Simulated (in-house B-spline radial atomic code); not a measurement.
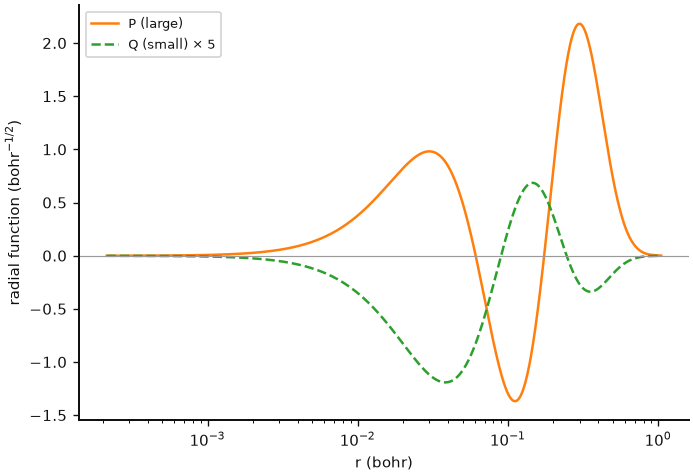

System: the Pu⁵⁹⁺ ion, configuration [Ar] 3d10 4s1 4p6. All numbers are computed, not measured: Dirac-Hartree-Fock, average of configuration, Fermi nucleus, basis-set limit (an in-house B-spline radial code).

```
Z = 94
electrons = 35.0
configuration = [Ar] 3d10 4s1 4p6
hamiltonian = dirac
method = hf
spin_polarised = False
nucleus = fermi
rms_radius = 5.8948
mass_number = 244
atomic_mass = 244.064204401
speed_of_light = 137.035999084
```

The plot shows the large and small radial components of one occupied spinor.

**Which spinor (n, l, j) is it?**

It is 4p3/2. The spinor has κ = −2: the large component has l = 1 and 2 radial nodes (r = 0.0610 and 0.174 bohr), the small one has l = 2. The small component carries 0.45 % of the norm; ⟨r⟩ = 0.301 bohr and the eigenvalue is −3915 eV. The nodes of P give n − l − 1 and its extent picks the shell; Q has as many nodes as P for κ < 0 and one more for κ > 0.

The calculation behind this took 0.37 s of wall time on one thread (processor not recorded).
